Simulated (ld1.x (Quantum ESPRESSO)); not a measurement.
**Pseudopotential generation for Yb: TM, PBE**

Task: generate the file, and judge it by its errors in other configurations, its logarithmic derivatives, its ghosts and its cutoff.

The numbers are computed with ld1.x (Quantum ESPRESSO) 7.5 (PBE, scalar-relativistic, spin-unpolarised reference atom).

### Step 1. The atom and the settings

The settings as typed:

- element: ytterbium (Yb, Z = 70)
- type: norm-conserving Troullier–Martins (Kleinman–Bylander form)
- frozen core: [Xe]
- valence charge: 16
- reference configuration: 4f14 5d0 6s2 6p0
- partial waves: 6s (bound): rc 3.15 bohr; 6p (bound, empty): rc 3.40 bohr; 5d (bound, empty): rc 2.65 bohr; 4f (bound): rc 1.25 bohr
- local potential: the f channel
- core correction: not asked for

### Step 2. Generation

The input, Yb.in:

```
 &input
   title='Yb', zed=70., rel=1, dft='PBE', iswitch=3,
   config='[Xe] 4f14 5d0 6s2 6p0',
   nld=4, rlderiv=3.70, eminld=-2.0, emaxld=5.0, deld=0.02
 /
 &inputp
   pseudotype=2, tm=.true., lloc=3,
   nlcc=.false.,
   file_pseudopw='Yb.UPF', file_wfcaegen='ae.wfc', file_wfcncgen='nc.wfc', file_beta='beta', file_chi='chi'
 /
4
6S  1  0   2.00   0.00  3.15  3.15  0.0
6P  2  1   0.00   0.00  3.40  3.40  0.0
5D  3  2   0.00   0.00  2.65  2.65  0.0
4F  4  3  14.00   0.00  1.25  1.25  0.0
 &test
   configts(1)='4f14 5d0 6s2 6p0'
 /
```

On the command line:

```console
$ ld1.x < Yb.in > Yb.out
```

Output in Yb.out (without the banner and most projector matrices):

```text
     Program LD1 v.7.5
     --------------------------- All-electron run ----------------------------

     Yb
     scalar relativistic calculation

     atomic number is 70.00
     dft =PBE   lsd =0 sic =0 latt =0  beta=0.20 tr2=1.0E-14
     Exchange-correlation= PBE
                           (   1   4   3   4   0   0   0)
     mesh =1269 r(mesh) =  99.63413 a.u. xmin = -7.00 dx = 0.01250
     1 Ry =  13.60569312 eV, c = 137.03599908

     n l     nl                  e(Ry)          e(Ha)          e(eV)
     1 0     1S 1( 2.00)     -4501.4844     -2250.7422    -61245.8154
     2 0     2S 1( 2.00)      -762.6556      -381.3278    -10376.4579
     2 1     2P 1( 6.00)      -672.0889      -336.0445     -9144.2359
     3 0     3S 1( 2.00)      -171.9014       -85.9507     -2338.8370
     3 1     3P 1( 6.00)      -144.6057       -72.3028     -1967.4603
     4 0     4S 1( 2.00)       -33.8182       -16.9091      -460.1197
     4 1     4P 1( 6.00)       -24.8609       -12.4305      -338.2503
     3 2     3D 1(10.00)      -111.3992       -55.6996     -1515.6638
     5 0     5S 1( 2.00)        -4.0368        -2.0184       -54.9231
     5 1     5P 1( 6.00)        -2.0154        -1.0077       -27.4211
     4 2     4D 1(10.00)       -13.0777        -6.5388      -177.9311
     4 3     4F 1(14.00)        -0.2214        -0.1107        -3.0118
     5 2     5D 1( 0.00)        -0.0489        -0.0245        -0.6658
     6 0     6S 1( 2.00)        -0.2880        -0.1440        -3.9184
     6 1     6P 1( 0.00)        -0.0813        -0.0406        -1.1057

     final scf error:  2.3E-15 reached in  38 iterations

     Etot =  -28119.618122 Ry,  -14059.809061 Ha, -382586.894902 eV

     Ekin =   30648.268580 Ry,   15324.134290 Ha,  416990.937057 eV
     Encl =  -69224.606104 Ry,  -34612.303052 Ha, -941848.747218 eV
     Eh   =   11042.278697 Ry,    5521.139348 Ha,  150237.855324 eV
     Exc  =    -585.559294 Ry,    -292.779647 Ha,   -7966.940066 eV

     normalization and overlap integrals

     s(1S/1S) =  1.000000  <r> =   0.0197  <r2> =    0.0005  r(max) =   0.0123
     s(2S/2S) =  1.000000  <r> =   0.0833  <r2> =    0.0082  r(max) =   0.0708
     s(2P/2P) =  1.000000  <r> =   0.0741  <r2> =    0.0067  r(max) =   0.0572
     s(3S/3S) =  1.000000  <r> =   0.2167  <r2> =    0.0537  r(max) =   0.1997
     s(3P/3P) =  1.000000  <r> =   0.2162  <r2> =    0.0542  r(max) =   0.1972
     s(4S/4S) =  1.000000  <r> =   0.4879  <r2> =    0.2688  r(max) =   0.4557
     s(4P/4P) =  1.000000  <r> =   0.5182  <r2> =    0.3057  r(max) =   0.4790
     s(3D/3D) =  1.000000  <r> =   0.1961  <r2> =    0.0451  r(max) =   0.1595
     s(5S/5S) =  1.000000  <r> =   1.2082  <r2> =    1.6466  r(max) =   1.0661
     s(5P/5P) =  1.000000  <r> =   1.4508  <r2> =    2.4071  r(max) =   1.2386
     s(4D/4D) =  1.000000  <r> =   0.5600  <r2> =    0.3644  r(max) =   0.4912
     s(4F/4F) =  1.000001  <r> =   0.7913  <r2> =    0.8865  r(max) =   0.4851
     s(5D/5D) =  1.000000  <r> =   3.9147  <r2> =   20.6167  r(max) =   2.1202
     s(6S/6S) =  1.000000  <r> =   3.9257  <r2> =   17.6385  r(max) =   3.2838
     s(6P/6P) =  1.000000  <r> =   5.8547  <r2> =   39.8916  r(max) =   4.6600

     ------------------------ End of All-electron run ------------------------

     --------------------- Generating NC pseudopotential ---------------------

      Generating local pot.: lloc=3, matching radius rcloc =   1.2500

      Wfc   6S  rcut= 3.163  Using Troullier-Martins method

      Wfc   6P  rcut= 3.409  Using Troullier-Martins method

      Wfc   5D  rcut= 2.655  Using Troullier-Martins method

     ------------------- End of pseudopotential generation -------------------

     [... the all-electron block is printed once more ...]


     Computing logarithmic derivative in   3.69793
     Computing logarithmic derivative in   3.69793
     Computing the partial wave expansion
     R is outside the sphere for l=    0 j= 0.00
     R is outside the sphere for l=    1 j= 0.00
     R is outside the sphere for l=    2 j= 0.00
       no projector for channel:   3

     ---------------------- Testing the pseudopotential ----------------------

     Yb
     scalar relativistic calculation

     atomic number is 70.00   valence charge is 16.00
     dft =PBE   lsd =0 sic =0 latt =0  beta=0.20 tr2=1.0E-14
     mesh =1269 r(mesh) =  99.63413 xmin = -7.00 dx = 0.01250

     n l     nl             e AE (Ry)        e PS (Ry)    De AE-PS (Ry)
     4 3     4F   1(14.00)       -0.22136       -0.22136       -0.00000
     3 2     5D   1( 0.00)       -0.04894       -0.04894       -0.00000
     1 0     6S   1( 2.00)       -0.28800       -0.28800        0.00000
     2 1     6P   1( 0.00)       -0.08127       -0.08127       -0.00000

     eps = 7.8E-15  iter = 71

     Etot =  -28119.618122 Ry,  -14059.809061 Ha, -382586.894902 eV
     Etotps =  -231.543193 Ry,    -115.771596 Ha,   -3150.305625 eV

     Ekin =     492.769075 Ry,     246.384538 Ha,    6704.464817 eV
     Encl =    -931.324474 Ry,    -465.662237 Ha,  -12671.314997 eV
     Ehrt =     236.920738 Ry,     118.460369 Ha,    3223.470854 eV
     Ecxc =     -30.480928 Ry,     -15.240464 Ha,    -414.714151 eV
     Epseu=       0.572397 Ry,       0.286198 Ha,       7.787853 eV

     ---------------------- End of pseudopotential test ----------------------
```

It took 7.2 s on 1 thread of Intel Xeon Platinum 8488C, shared host. This counts the later configuration tests of the new file too.

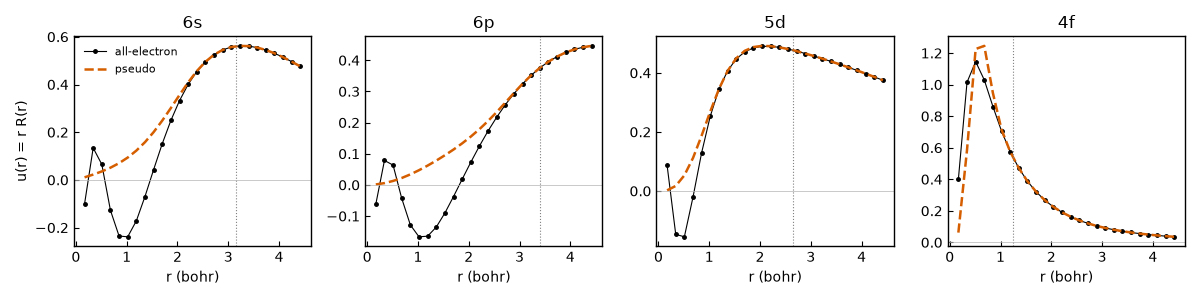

Bound waves of the atom and their pseudo partners (6s, 6p, 5d, 4f), with the matching radii dotted. The curves join 26 sampled radii, too few to resolve the innermost nodes.

### Step 3. Transferability test

The input, Yb.test.in:

```
 &input
   title='Yb', zed=70., rel=1, dft='PBE', iswitch=2,
   config='[Xe] 4f14 5d0 6s2 6p0'
 /
 &test
   file_pseudo='Yb.UPF', nconf=8,
   configts(1)='4f14 5d0 6s2 6p0',
   configts(2)='4f14 5d0 6s1 6p0',
   configts(3)='4f14 5d0 6s0 6p0',
   configts(4)='4f13 5d0 6s0 6p0',
   configts(5)='4f14 5d1 6s1 6p0',
   configts(6)='4f12 5d0 6s0 6p0',
   configts(7)='4f13 5d1 6s1 6p0',
   configts(8)='4f14 5d0 6s1.5 6p0'
 /
```

On the command line:

```console
$ ld1.x < Yb.test.in > Yb.test.out
```

Yb.test.out, the pseudopotential blocks, each with the warnings that came before it:

```text
     ---------------------- Testing the pseudopotential ----------------------

     Yb
     scalar relativistic calculation

     atomic number is 70.00   valence charge is 16.00
     dft =PBE   lsd =0 sic =0 latt =0  beta=0.20 tr2=1.0E-14
     mesh =1269 r(mesh) =  99.63413 xmin = -7.00 dx = 0.01250

     n l     nl             e AE (Ry)        e PS (Ry)    De AE-PS (Ry)
     4 3     4F   1(14.00)       -0.22136       -0.22136       -0.00000
     3 2     5D   1( 0.00)       -0.04894       -0.04894       -0.00000
     1 0     6S   1( 2.00)       -0.28800       -0.28800        0.00000
     2 1     6P   1( 0.00)       -0.08127       -0.08127       -0.00000

     eps = 7.2E-15  iter = 71

     Etot =  -28119.618122 Ry,  -14059.809061 Ha, -382586.894903 eV
     Etotps =  -231.543193 Ry,    -115.771596 Ha,   -3150.305625 eV

     Ekin =     492.769075 Ry,     246.384538 Ha,    6704.464817 eV
     Encl =    -931.324474 Ry,    -465.662237 Ha,  -12671.314997 eV
     Ehrt =     236.920738 Ry,     118.460369 Ha,    3223.470854 eV
     Ecxc =     -30.480928 Ry,     -15.240464 Ha,    -414.714151 eV
     Epseu=       0.572397 Ry,       0.286198 Ha,       7.787853 eV

     ---------------------- End of pseudopotential test ----------------------

     Warning: n=1, l=0 expected 0 nodes, found 2
     Warning: n=3, l=2 expected 0 nodes, found 1
     ---------------------- Testing the pseudopotential ----------------------

     Yb
     [...]
     n l     nl             e AE (Ry)        e PS (Ry)    De AE-PS (Ry)
     4 3     4F   1(14.00)       -0.71593       -0.71168       -0.00425
     3 2     5D   1( 0.00)       -0.47471       -0.49781        0.02311  !
     1 0     6S   1( 1.00)       -0.68165       -0.67591       -0.00574  !
     2 1     6P   1( 0.00)       -0.40642       -0.40395       -0.00248

     eps = 9.2E-15  iter = 81

     Etot =  -28119.138079 Ry,  -14059.569039 Ha, -382580.363580 eV
     Etotps =  -231.064639 Ry,    -115.532320 Ha,   -3143.794574 eV
     dEtot_ae =       0.480043 Ry
     dEtot_ps =       0.478553 Ry,   Delta E=       0.001490 Ry

     [...]
     ---------------------- End of pseudopotential test ----------------------

     BEWARE! Errors in PS-KS equations
     Warning: n=2, l=1 expected 0 nodes, found 6
     Warning: n=4, l=3 expected 0 nodes, found 1
     ---------------------- Testing the pseudopotential ----------------------

     Yb
     [...]
     n l     nl             e AE (Ry)        e PS (Ry)    De AE-PS (Ry)
     4 3     4F   1(14.00)       -1.29606       -0.58045       -0.71561  !
     3 2     5D   1( 0.00)       -0.98342       -0.98342        0.00000
     1 0     6S   1( 0.00)       -1.12126       -1.12126        0.00000
     2 1     6P   1( 0.00)       -0.76823       -0.76823        0.00000

     eps = 6.8E-22  iter =  6

     Etot =  -28118.238053 Ry,  -14059.119027 Ha, -382568.118111 eV
     Etotps =    -8.126314 Ry,      -4.063157 Ha,    -110.564139 eV
     dEtot_ae =       1.380069 Ry
     dEtot_ps =     223.416878 Ry,   Delta E=    -222.036810 Ry

     [...]
     ---------------------- End of pseudopotential test ----------------------

     ---------------------- Testing the pseudopotential ----------------------

     Yb
     [...]
     n l     nl             e AE (Ry)        e PS (Ry)    De AE-PS (Ry)
     4 3     4F   1(13.00)       -2.64555       -2.80368        0.15813  !
     3 2     5D   1( 0.00)       -1.84198       -1.84198        0.00000
     1 0     6S   1( 0.00)       -1.78208       -1.75707       -0.02501  !
     2 1     6P   1( 0.00)       -1.32428       -1.32428        0.00000

     eps = 1.4E-15  iter = 18

     Etot =  -28116.284060 Ry,  -14058.142030 Ha, -382541.532677 eV
     Etotps =  -228.167960 Ry,    -114.083980 Ha,   -3104.383241 eV
     dEtot_ae =       3.334062 Ry
     dEtot_ps =       3.375233 Ry,   Delta E=      -0.041171 Ry

     [...]
     ---------------------- End of pseudopotential test ----------------------

     Warning: convergence not achieved
     ---------------------- Testing the pseudopotential ----------------------

     Yb
     [...]
     n l     nl             e AE (Ry)        e PS (Ry)    De AE-PS (Ry)
     4 3     4F   1(14.00)       -0.20551       -0.00000       -0.20551  !
     3 2     5D   1( 1.00)       -0.05280       -0.05280        0.00000
     1 0     6S   1( 1.00)       -0.29286       -0.63590        0.34304  !
     2 1     6P   1( 0.00)       -0.09301       -0.09301        0.00000

     eps = 1.9E-01  iter =201

     Etot =  -28119.378628 Ry,  -14059.689314 Ha, -382583.636425 eV
     Etotps =   -61.814090 Ry,     -30.907045 Ha,    -841.023535 eV
     dEtot_ae =       0.239494 Ry
     dEtot_ps =     169.729103 Ry,   Delta E=    -169.489609 Ry

     [...]
     ---------------------- End of pseudopotential test ----------------------

     ---------------------- Testing the pseudopotential ----------------------

     Yb
     [...]
     n l     nl             e AE (Ry)        e PS (Ry)    De AE-PS (Ry)
     4 3     4F   1(12.00)       -4.20091       -4.60728        0.40637  !
     3 2     5D   1( 0.00)       -2.82914       -2.82914        0.00000
     1 0     6S   1( 0.00)       -2.52617       -2.52617        0.00000
     2 1     6P   1( 0.00)       -1.97182       -1.97182        0.00000

     eps = 3.3E-16  iter = 15

     Etot =  -28112.872967 Ry,  -14056.436484 Ha, -382495.122397 eV
     Etotps =  -224.482234 Ry,    -112.241117 Ha,   -3054.236383 eV
     dEtot_ae =       6.745155 Ry
     dEtot_ps =       7.060959 Ry,   Delta E=      -0.315804 Ry

     [...]
     ---------------------- End of pseudopotential test ----------------------

     BEWARE! Errors in PS-KS equations
     ---------------------- Testing the pseudopotential ----------------------

     Yb
     [...]
     n l     nl             e AE (Ry)        e PS (Ry)    De AE-PS (Ry)
     4 3     4F   1(13.00)       -1.19601       -0.00000       -1.19601  !
     3 2     5D   1( 1.00)       -0.58465       -0.17540       -0.40926  !
     1 0     6S   1( 1.00)       -0.74020       -0.15805       -0.58215  !
     2 1     6P   1( 0.00)       -0.43926       -0.43926        0.00000

     eps = 6.5E-15  iter = 87

     Etot =  -28118.714521 Ry,  -14059.357261 Ha, -382574.600787 eV
     Etotps =   -56.443619 Ry,     -28.221809 Ha,    -767.954556 eV
     dEtot_ae =       0.903601 Ry
     dEtot_ps =     175.099574 Ry,   Delta E=    -174.195973 Ry

     [...]
     ---------------------- End of pseudopotential test ----------------------

     ---------------------- Testing the pseudopotential ----------------------

     Yb
     [...]
     n l     nl             e AE (Ry)        e PS (Ry)    De AE-PS (Ry)
     4 3     4F   1(14.00)       -0.45670       -0.45489       -0.00181
     3 2     5D   1( 0.00)       -0.24924       -0.24824       -0.00100
     1 0     6S   1( 1.50)       -0.47802       -0.47686       -0.00116
     2 1     6P   1( 0.00)       -0.23627       -0.23614       -0.00013

     eps = 6.6E-15  iter =110

     Etot =  -28119.427341 Ry,  -14059.713670 Ha, -382584.299194 eV
     Etotps =  -231.352535 Ry,    -115.676267 Ha,   -3147.711592 eV
     dEtot_ae =       0.190781 Ry
     dEtot_ps =       0.190658 Ry,   Delta E=       0.000123 Ry

     [...]
     ---------------------- End of pseudopotential test ----------------------
```

3 tests gave no usable energy difference (4f14 5d0 6s0 6p0; 4f14 5d1 6s1 6p0; 4f13 5d1 6s1 6p0).

Excitation and ionisation energies from 4f14 5d0 6s2 6p0, with the error of the potential. A star marks tests that logged a warning.

```csv
valence configuration,charge,ΔE all-electron (eV),error AE − PS (meV)
4f14 5d0 6s1 6p0 *,+1,6.531,+20
4f13 5d0 6s0 6p0,+3,45.362,-560
4f12 5d0 6s0 6p0,+4,91.773,-4297
4f14 5d0 6s1.5 6p0,+0.5,2.596,+1.7
```

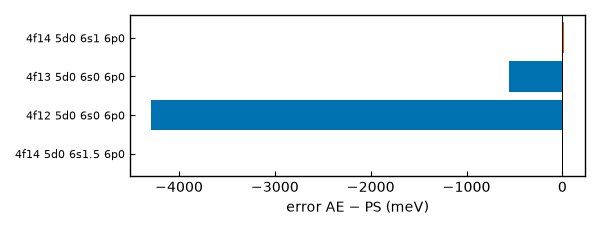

Error of the potential in each test configuration.

### Step 4. Scattering by logarithmic derivatives

Taken from the files of the generation run. The phase is arctan(r·u′/u) with u = r·R, unwrapped, with energies in Ry. A pole is an energy at which the radial function vanishes at the test radius. The pseudo phase is shifted by a multiple of π to meet the all-electron one at the reference energy. Levels narrower than the energy grid can be missing from the poles. The last column is the largest difference on the grid between −1 and +1 Ry.

```tsv
channel	radius (bohr)	reference (Ry)	poles AE	poles PS	window around the reference with phases within 0.05 rad (Ry)	largest difference near zero (rad)
s	3.70	-0.29	0.64, 4.98	0.56, 2.21	below 0.9	0.047
p	3.70	-0.08	1.52	1.17, 3.93	-1.9 to 0.6	0.056
d	3.70	-0.05	0.30, 3.22	-0.53, 0.31, 3.27	-0.5 to 1.3	3.141
f	3.70	-0.22	-0.21, 2.29	-0.21, 2.33	below 3.3	0.014
```

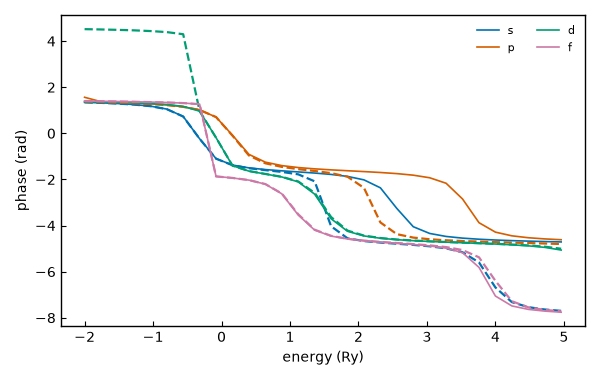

All-electron (solid) and pseudo (dashed) phases against energy.

### Step 5. Plane-wave convergence, by spherical Bessel functions

A separate test, outside the generator: the pseudo-atom's Hamiltonian at the reference potential is diagonalised in spherical Bessel functions j_l(qr) that vanish at 20 bohr, with q² up to the cutoff.

All-electron valence levels (Ry): 6s -0.2880, 6p -0.0813, 5d -0.0489, 4f -0.2214. The lowest levels of each channel (Ry) by cutoff; the last column sums, over occupied levels, occupation times the distance from the level at 400 Ry. A positive value at high cutoff is not a bound level.

```tsv
cutoff (Ry)	s #1	s #2	s #3	p #1	p #2	p #3	d #1	d #2	f #1	Σ f·Δε (mRy)
8	-18.8363	-0.2869	0.0012	-1.8579	-0.0810	0.0494	-0.0141	0.0694	0.0978	4469.0
15	-33.3779	-0.2880	0.0011	-8.0905	-0.0812	0.0493	-0.0439	0.0605	0.0978	4466.8
25	-46.5355	-0.2880	0.0002	-17.2133	-0.0812	0.0493	-0.0489	0.0594	0.0978	4466.7
40	-57.3509	-2.9214	-0.2880	-28.1666	-0.0812	0.0492	-0.0489	0.0594	0.0978	4466.7
55	-61.9253	-6.9337	-0.2880	-35.5676	-0.0812	0.0490	-0.0489	0.0594	0.0978	4466.7
90	-65.1531	-14.5369	-0.2880	-42.7775	-0.9791	-0.0812	-0.0489	0.0594	0.0978	4466.6
120	-65.5279	-17.5614	-0.2880	-44.4271	-2.3748	-0.0812	-0.0489	0.0594	0.0978	4466.4
180	-65.5614	-18.9762	-0.2880	-44.7633	-3.4003	-0.0812	-0.3326	-0.0489	-0.1240	1361.5
260	-65.5677	-19.0186	-0.2880	-44.7673	-3.4897	-0.0812	-0.5308	-0.0489	-0.2205	10.6
300	-65.5690	-19.0207	-0.2880	-44.7688	-3.4899	-0.0812	-0.5313	-0.0489	-0.2209	5.2
400	-65.5694	-19.0237	-0.2880	-44.7701	-3.4915	-0.0812	-0.5330	-0.0489	-0.2212	0.0
```

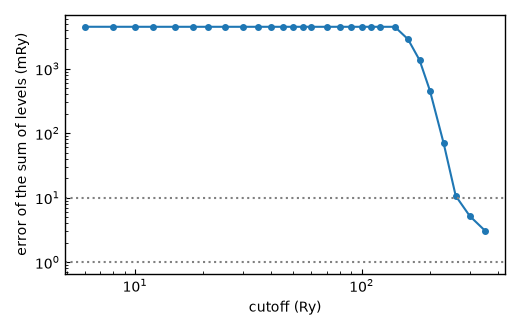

Occupation-weighted error of the valence levels against the cutoff; the dotted lines mark 10 and 1 mRy.

The sum stays within 10 mRy from 300 Ry and within 1 mRy only somewhere over 300 Ry. The sum leaves out empty levels, which can need more. Ghost test: ghost states, bound below the all-electron valence or empty levels of the same l: s at -892.1 eV, p at -609.1 eV, s at -258.8 eV, p at -47.5 eV, d at -7.3 eV.

### Step 6. What came out

| quantity | value |
| --- | --- |
| cutoffs for 10 and 1 mRy, occupied levels | 300 Ry and over 300 Ry |
| bound ghosts | s at -892.12 eV, p at -609.13 eV, s at -258.83 eV, p at -47.50 eV and 1 more |
| largest test error (AE − PS) | -4297 meV, for 4f12 5d0 6s0 6p0 (3 tests unsolved) |
| largest phase difference near zero energy, channels read | 3.141 rad |

What this shows: A bound ghost (s, p, d) makes it unfit for use: electrons can fall into a state that the atom doesn't have. The worst unpolarised test, 4f12 5d0 6s0 6p0, is off by 4297 meV on 91.8 eV; by total energies transferability rates as poor. That test lies far up in energy; among those under 40 eV, nearer to bonding, the largest error is 20 meV. Of the tests 3 gave no usable energy difference, which is a warning in itself. It counts as very hard, with 300 Ry needed at the looser tolerance. The tighter tolerance needs over 300 Ry, and converged work needs a cutoff nearer that. The slowest occupied level is 4f: taken alone it needs 260 Ry to come within 1 mRy, against 10 Ry for 6s. Near zero energy the largest phase difference among the channels read is 3.14 rad, in the d channel. A step near π is an extra or missing state, not a misfit of shape. The pseudo curves have a pole with no partner nearby in the atom's: d at -0.53 Ry.
